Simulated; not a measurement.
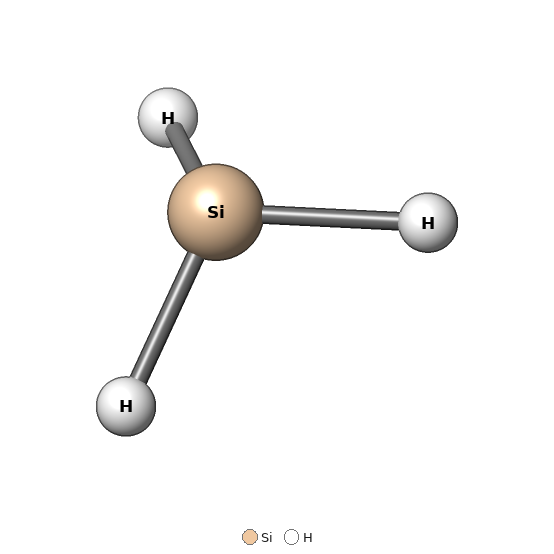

Charge 0, doublet. The computed structure is the end point of a PBE0-D4/def2-TZVP optimisation. Method: UKS PBE0-D4/def2-TZVP.

Computed properties:

The species is SiH₃.
- dipole moment: 0.03 D
- ⟨S²⟩ of the determinant: 0.753

Time and hardware: the PBE0-D4/def2-TZVP relaxation behind this (4 atoms in its input) needed 0.8 s on 8 threads of Arm Neoverse V1. The host was shared, and the program was a development build.
